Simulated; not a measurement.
A series of calculations on CH$_{8}$OSi

**1. Relaxation**

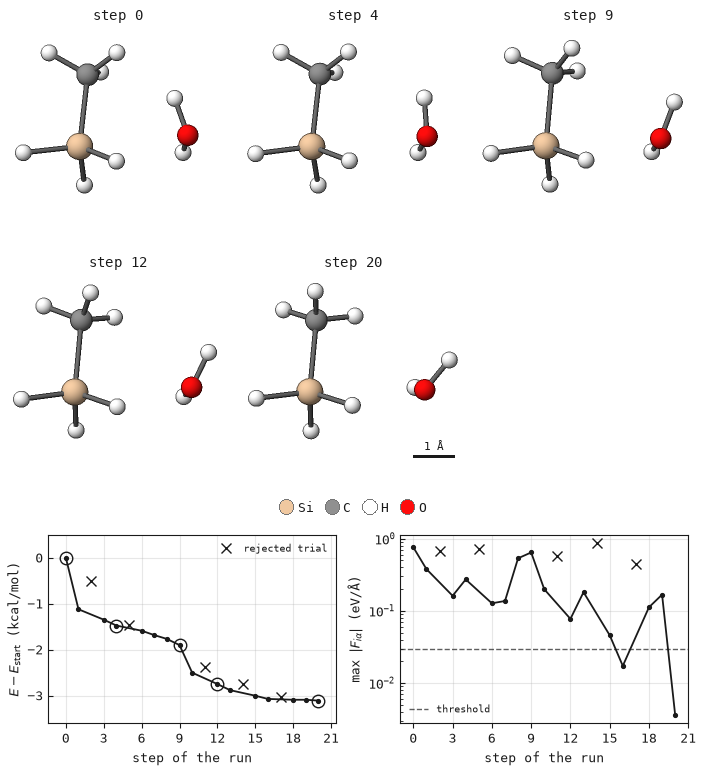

Frames of a relaxation of CH8OSi, marked on the history of the run. A ball-and-stick model, seen at a tilt.

The run was meant to prepare an end point of a later path (reaction) calculation, from a guessed geometry; whether the relaxed structure still is that end point isn't judged here.

All numbers below come from RKS B3LYP-D4/def2-SVP.

Input file:
```yaml
crystal:
  periodic: [false, false, false]
  atoms:
    - { symbol: Si, position_ang: [0.276026, -0.007654, 0.104451] }
    - { symbol: C, position_ang: [0.133342, -0.047203, 1.98217] }
    - { symbol: H, position_ang: [-0.634784, -0.757986, 2.330226] }
    - { symbol: H, position_ang: [1.084323, -0.365668, 2.438397] }
    - { symbol: H, position_ang: [-0.10204, 0.950495, 2.389405] }
    - { symbol: H, position_ang: [1.703732, -0.298002, -0.250337] }
    - { symbol: H, position_ang: [-0.047726, 1.317565, -0.484523] }
    - { symbol: H, position_ang: [-0.533029, -1.091117, -0.526834] }
    - { symbol: O, position_ang: [-2.476871, 0.544199, 0.768214] }
    - { symbol: H, position_ang: [-2.85615, -0.323328, 0.567184] }
    - { symbol: H, position_ang: [-2.111323, 0.430699, 1.673947] }
basis:
  gaussian: { orbitals: def2-SVP }
hamiltonian:
  xc: b3lyp
  dispersion: d4
relax:
  f_tol: 0.03
  max_steps: 50
```

Run as
```bash
dft run input.yaml --threads 2 --pin off --max-ram 3072MiB --backend cpu --events-out ev --progress --plain --runs-dir out
```

What happens along the run?

The largest move after the best rigid fit is that of H11, 1.05 Å. Largest moves by element: H 1.05 Å, O 0.41 Å, C 0.18 Å, Si 0.18 Å. Near-neighbour distances that change, for instance: O9–H11 0.983 → 0.967 Å, Si1–C2 1.884 → 1.888 Å. Bond angles that change, for instance: Si1–C2–H3 112.4° → 108.8°, H3–C2–H4 106.5° → 108.8°. Among other motions, groups turn about Si1–C2 by about 55°. The energy falls by 3.11 kcal/mol in 15 accepted moves (20 points after the start). The largest force component goes from 0.76 to 0.0036 eV/Å. The line search rejected the trial steps at points 2, 5, 11, 14, 17 of the run, counted from 0. The forces were under the threshold at step 16 (counted from 0), but the run went on from there. From step 0 to 4: H11 moves most (0.37 Å), energy −1.48 kcal/mol. From step 4 to 9: H11 moves most (0.39 Å), energy −0.43 kcal/mol. From step 9 to 12: H5 moves most (0.30 Å), energy −0.85 kcal/mol. From step 12 to 20: H10 moves most (0.29 Å), energy −0.36 kcal/mol.

| step | E − E(0), kcal/mol | largest force component, eV/Å | note |
| --- | --- | --- | --- |
| 0 | 0.00 | 0.7593 |  |
| 1 | -1.12 | 0.3792 |  |
| 2 | -0.51 | 0.6770 | rejected |
| 3 | -1.35 | 0.1618 |  |
| 4 | -1.48 | 0.2725 |  |
| 5 | -1.47 | 0.7109 | rejected |
| 6 | -1.59 | 0.1273 |  |
| 7 | -1.68 | 0.1370 |  |
| 8 | -1.77 | 0.5351 |  |
| 9 | -1.90 | 0.6449 |  |
| 10 | -2.50 | 0.1993 |  |
| 11 | -2.38 | 0.5780 | rejected |
| 12 | -2.75 | 0.0774 |  |
| 13 | -2.88 | 0.1815 |  |
| 14 | -2.74 | 0.8583 | rejected |
| 15 | -3.00 | 0.0459 |  |
| 16 | -3.07 | 0.0173 |  |
| 17 | -3.04 | 0.4477 | rejected |
| 18 | -3.09 | 0.1122 |  |
| 19 | -3.09 | 0.1678 |  |
| 20 | -3.11 | 0.0036 |  |

**2. Relaxation**

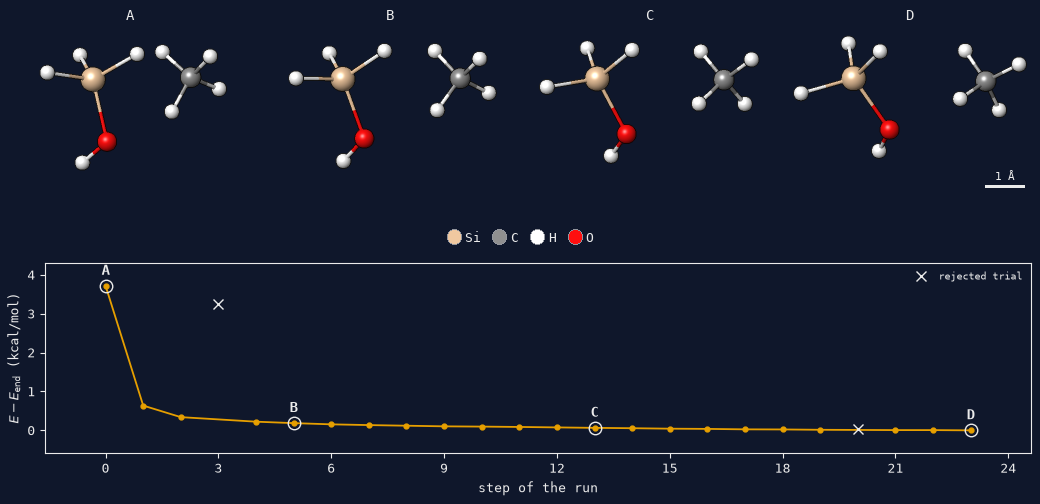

Frames of a relaxation of CH₈OSi, marked on the history of the run. The picture is a ball-and-stick view, seen at a tilt.

The run was meant to prepare an end point of a later path (reaction) calculation, from a guessed geometry; whether the relaxed structure still is that end point isn't judged here.

All numbers below come from an electronic-structure code, RKS B3LYP-D4/def2-SVP. Settings: no spin polarisation; force threshold 0.03 eV/Å; at most 50 steps.

**Describe the path.**

The energy falls by 3.72 kcal/mol in 21 accepted moves (23 points after the start). The largest force component goes from 0.57 to 0.025 eV/Å. The line search rejected the trial steps at points 3, 20 of the run, counted from 0. The forces were under the threshold at step 18 (counted from 0), but the run went on from there. The largest move after the best rigid fit is that of an H atom, 1.31 Å. Largest moves by element: H 1.31 Å, Si 0.65 Å, C 0.56 Å, O 0.38 Å. Some distances before and after: H–Si 1.480 → 1.486 Å. From step 0 to 5: an H atom moves most (0.42 Å), energy −3.53 kcal/mol. From step 5 to 13: an H atom moves most (0.48 Å), energy −0.12 kcal/mol. From step 13 to 23: an H atom moves most (0.43 Å), energy −0.06 kcal/mol.

Limits of the set-up: the start holds two separate molecules, 2.2 Å apart at their closest, whose relative position is a soft coordinate.

**3. Path**

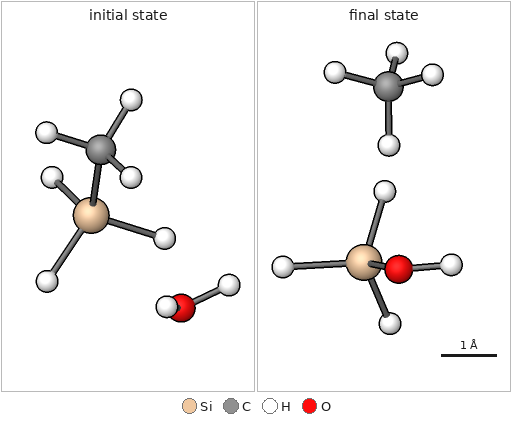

The two relaxed end points of a path for CH$_{8}$OSi, made up at the start of CH$_{6}$Si and H2O. A ball-and-stick model, seen from a free direction.

Method: RKS B3LYP-D4/def2-SVP.

Set-up: 9 movable images; climbing image; force threshold 0.05 eV/Å; iteration limit 60.

Start:
```xyz
11

Si    0.4440    0.0580    0.1014
C     0.3220   -0.0427    1.9830
H    -0.7371    0.0087    2.2725
H     0.7486   -0.9861    2.3597
H     0.8607    0.7905    2.4620
H     1.8813   -0.0507   -0.3058
H    -0.0707    1.3575   -0.4142
H    -0.2846   -1.0706   -0.5471
O    -2.7240    0.2123    0.6947
H    -2.9392   -0.6881    0.9740
H    -3.0656    0.7632    1.4121
```

End:
```xyz
11

Si   -0.3301    0.1921   -1.0625
C    -0.3142   -0.1781    3.2074
H    -1.1343   -0.3741    3.9148
H     0.2176   -1.1178    2.9968
H     0.3861    0.5421    3.6559
H     0.7252    1.2381   -1.0907
H    -0.8690   -0.0084   -2.4437
H     0.2462   -1.1082   -0.6019
O    -1.5113    0.7543   -0.0173
H    -2.2624    0.1750    0.1603
H    -0.7182    0.2371    2.2731
```

What barrier does the band find between them, and by what path?

Answer. Forward barrier 46.8 kcal/mol, backward barrier 66.6 kcal/mol, with image 4 at the top; the reaction energy is −19.9 kcal/mol. Breaking: O9–H11 (0.97 → 1.11 at the top → 2.48 Å), Si1–C2 (1.89 → 2.26 at the top → 4.29 Å). Forming: C2–H11 (3.53 → 1.53 at the top → 1.10 Å), Si1–O9 (3.23 → 1.90 at the top → 1.67 Å). The band converged in 24 iterations, with a climbing image at the top. At the top, the vibrational analysis gives one imaginary mode (1157i cm⁻¹), as a transition state must have.

Energies of the converged images:

```
image  path (Å)  E (kcal/mol)
    0      0.00           0.0
    1      1.56          -0.1
    2      3.11           1.4
    3      4.66           8.8
    4      6.20          46.8
    5      6.94           5.4
    6      7.68         -15.5
    7      8.42         -19.5
    8      9.16         -19.8
    9      9.90         -19.8
   10     10.64         -19.9
```

The geometry at the top of the path:

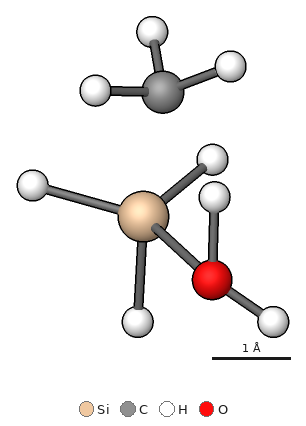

Limits of the set-up: the start holds two separate molecules, 2.5 Å apart at their closest, whose relative position is a soft coordinate.

Wall times: B3LYP-D4/def2-SVP relaxation (2 runs, 11 atoms), 30 to 32 s each; B3LYP-D4/def2-SVP vibrational analysis, 61 s; B3LYP-D4/def2-SVP path search (11 atoms), 4.4 min. They ran on 2 threads of AMD EPYC 7B13 (Zen 3). Each time covers all that its run computed. The hosts were shared, so the times are rough. The program was a development build.
